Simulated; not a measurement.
# ThCl3: single-point calculation

System: ThCl3 (4 atoms in the cell).
Method: DFT, PBEsol, plane waves, PAW.

The structure was built on a prototype by a generator; it need not be a known phase.

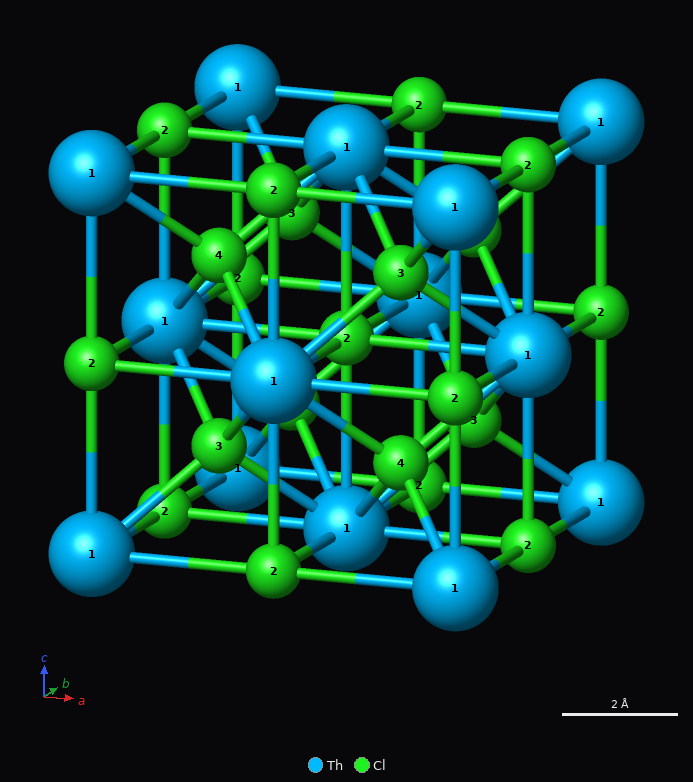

*The structure as given in the input (ball-and-stick view of the cell 4 times as large as that of the calculation, set on its symmetry axes, seen slightly off an axis; atoms are numbered from 1 in the order of the input).*

## Input file
```yaml
crystal:
  lattice:
    - [0.0, 3.4188582451, 3.4188582451]
    - [3.4188582451, 0.0, 3.4188582451]
    - [3.4188582451, 3.4188582451, 0.0]
  atoms:
    - { symbol: Th, position: [0.0, 0.0, 0.0] }
    - { symbol: Cl, position: [0.5, 0.5, 0.5] }
    - { symbol: Cl, position: [0.25, 0.25, 0.25] }
    - { symbol: Cl, position: [0.75, 0.75, 0.75] }
basis:
  ecutwfc: 420
  ecutrho_ratio: 4
kpoints:
  mp_grid: { grid: [8, 8, 8], kspacing: 0.3 }
hamiltonian:
  xc: pbesol
scf:
  occupations: { method: gaussian, width: 0.05 }
  max_iter: 60
output:
  forces: true
  stress: true
```

Launched with:
```bash
dft run input.yaml --threads 4 --pin off --max-ram 4096MiB --backend cpu --events-out ev --progress --plain --runs-dir out
```

## The program's output
```
Error: invalid value for `kpoints.mp_grid.kspacing`: mutually exclusive with `grid` — set one or the other
```

## What the run reported

- outcome: refused by the program
- space group (tolerance 0.01 Å): Fm-3m (225)
- hardware: 4 threads of Arm Neoverse V1, 24 GiB of memory available, shared host

## Diagnosis

A setting was made wrong on purpose: a mesh with a zero or a mesh and a spacing (`kpoints.mp_grid.kspacing`). The program refused the input: “invalid value for `kpoints.mp_grid.kspacing`: mutually exclusive with `grid` — set one or the other”

The run behind this (4 atoms in its input) lasted 0.15 s of wall time on 4 threads of Arm Neoverse V1. The machine was shared, so the time is rough. The program was a development build.
